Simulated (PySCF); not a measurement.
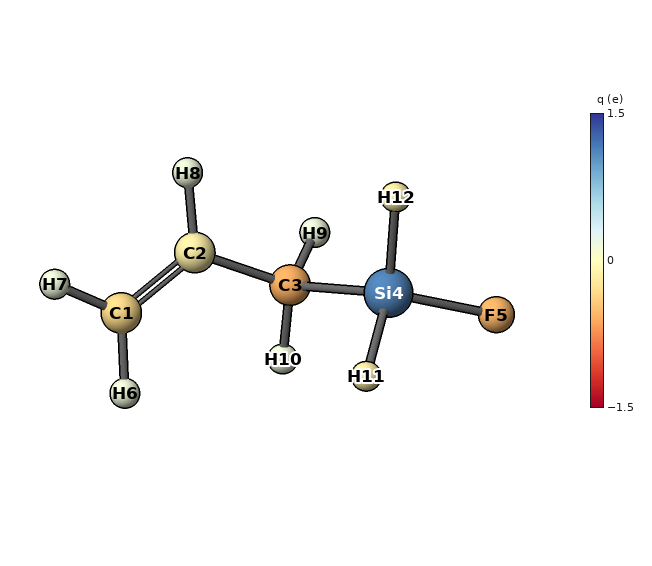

Atoms are coloured by their IAO charges. The geometry was computed by an optimisation with PBE0-D3(BJ)/def2-SVP. No frequency run is at hand to confirm it as a minimum. Properties computed with PBE0/pcSseg-1, gas phase (PySCF 2.14.0).

### Which atom carries the highest charge (most positive or least negative)?

Si4 (1.09 e).

### And the lowest?

C3 (−0.57 e).

List the IAO charges.

```csv
atom,value (e)
C1,−0.32
C2,−0.13
C3,−0.57
Si4,1.09
F5,−0.54
H6,0.14
H7,0.15
H8,0.14
H9,0.16
H10,0.16
H11,−0.14
H12,−0.15
```

The PBE0/pcSseg-1 NMR shielding run behind this (12 atoms in its input) took 9.7 s of wall time on one thread (processor not recorded).
